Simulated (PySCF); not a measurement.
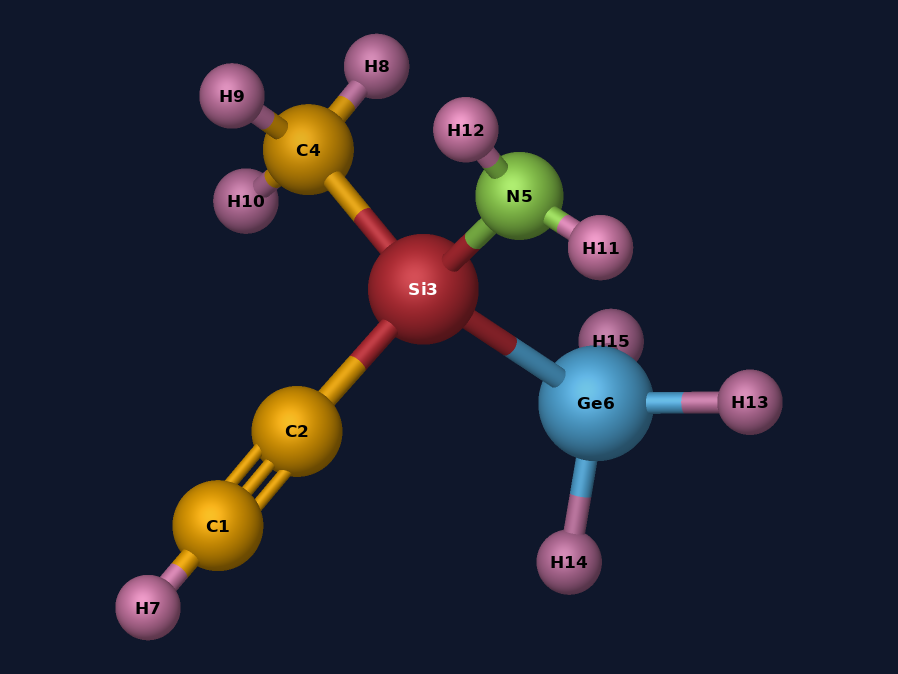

The geometry was computed by an optimisation with GFN2-xTB. No frequency run is at hand to confirm it as a minimum. Electric field gradients from the ground-state density, B3LYP/pcJ-1 (pcSseg-1 on Ge) (PySCF 2.14.0), non-relativistic apart from any core potentials.

Give the largest field-gradient component, the quadrupole coupling constant and the asymmetry for 14N at N5 (Q = 20.44 mb), 73Ge at Ge6 (Q = −196 mb).

```tsv
atom	V_zz (a.u.)	e²qQ/h (MHz)	η
N5	−0.939	−4.51	0.31
Ge6	−0.233	10.74	0.30
```

The geometry is semi-empirical. Around Ge, Si such bond lengths and angles can be off by a tenth of an ångström or more and by several degrees, and values that hang on the shape move with them.

The PySCF run behind this (15 atoms in its input) took 2.7 min of wall time on one thread of Arm Neoverse N1, with a peak memory of 1.2 GiB. The host was shared with other jobs.
